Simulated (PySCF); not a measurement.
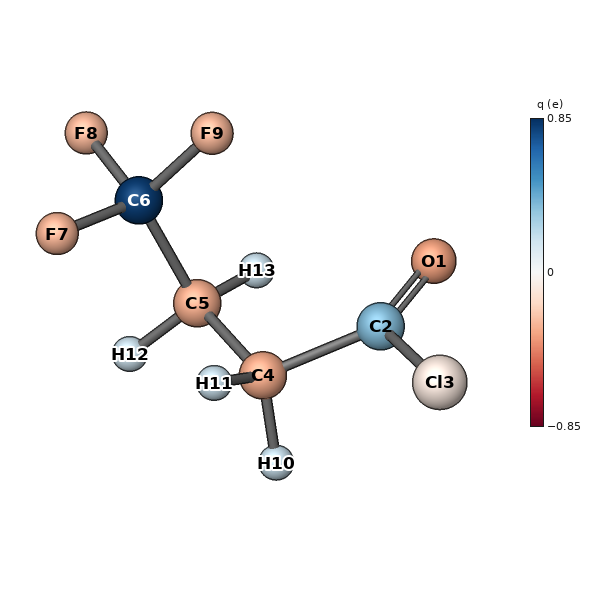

Atoms are coloured by their IAO charges. The computed structure is the end point of a GFN2-xTB optimisation. No frequency run is at hand to confirm it as a minimum. Level of theory: PBE0/pcSseg-1, gas phase (PySCF 2.14.0).

**Which atom carries the highest charge (most positive or least negative)?**

C6 (0.81 e).

**And the lowest?**

O1 (−0.34 e).

List the IAO charges.

```csv
atom,value (e)
O1,−0.34
C2,0.37
Cl3,−0.08
C4,−0.31
C5,−0.31
C6,0.81
F7,−0.29
F8,−0.28
F9,−0.28
H10,0.19
H11,0.18
H12,0.17
H13,0.18
```

Time and hardware: the PBE0/pcSseg-1 NMR shielding run behind this (13 atoms in its input) took 67 s on one thread (processor not recorded).
